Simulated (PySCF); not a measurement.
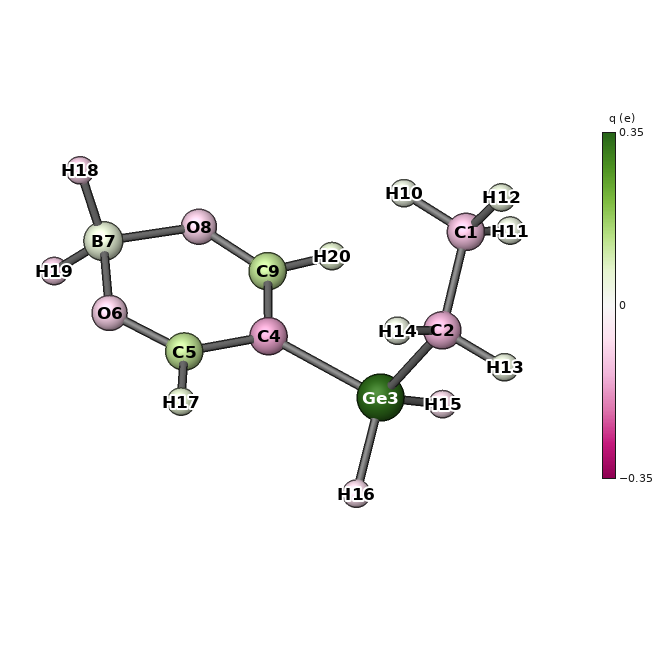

Atoms are coloured by their Hirshfeld charges. Computed geometry: GFN2-xTB optimisation. No frequency run is at hand to confirm it as a minimum. Properties computed with PBE0/pcSseg-1, gas phase (PySCF 2.14.0).

List the Hirshfeld charges.

```tsv
atom	value (e)
C1	−0.12
C2	−0.14
Ge3	0.34
C4	−0.16
C5	0.12
O6	−0.10
B7	0.05
O8	−0.10
C9	0.12
H10	0.03
H11	0.04
H12	0.04
H13	0.04
H14	0.04
H15	−0.07
H16	−0.07
H17	0.06
H18	−0.10
H19	−0.10
H20	0.06
```

The geometry is semi-empirical. Around B, Ge such bond lengths and angles can be off by a tenth of an ångström or more and by several degrees, and values that hang on the shape move with them.

The PBE0/pcSseg-1 NMR shielding run behind this (20 atoms in its input) took 63 s of wall time on one thread of Arm Neoverse V1, with a peak memory of 1 GiB. The host was shared with other jobs, which can slow a run.
